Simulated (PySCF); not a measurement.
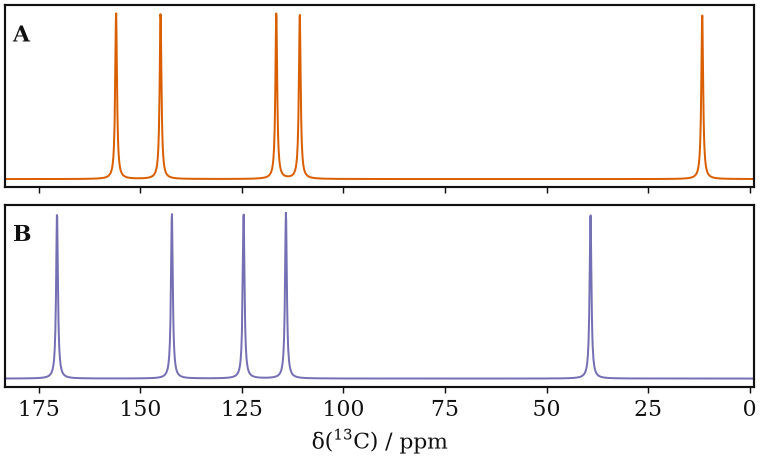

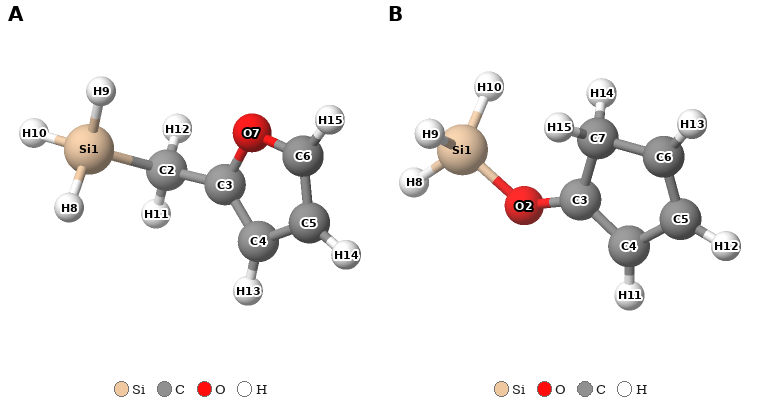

Related molecules: A is C₅H₈OSi, SMILES [SiH3]Cc1ccco1; B is C₅H₈OSi, SMILES [SiH3]OC1=CC=CC1. GIAO ¹³C shifts against TMS, mPW1PW91/pcSseg-1 with PySCF, at a PBE0-D3(BJ)/def2-SVP geometry (no frequency check); fully decoupled, line heights follow the number of nuclei within a panel, widths are arbitrary (no quadrupolar broadening); values of one conformer, averaged over nuclei that symmetry or rotation about single bonds exchange, these motions taken as fast; other conformers aren't averaged in.

Assign the ¹³C signals of each molecule.

A: 156.0 (C3); 145.0 (C6); 116.5 (C5); 110.7 (C4); 11.7 (C2)
B: 170.5 (C3); 142.2 (C5); 124.6 (C6); 114.2 (C4); 39.2 (C7)

Run times: of two timed runs behind this (mPW1PW91/pcSseg-1 NMR shielding; inputs of 15 atoms), the shorter took 50 s of wall time and the longer 52 s, on one thread of Intel Xeon at 2.5 GHz. The hosts were shared with other jobs, which can slow a run.
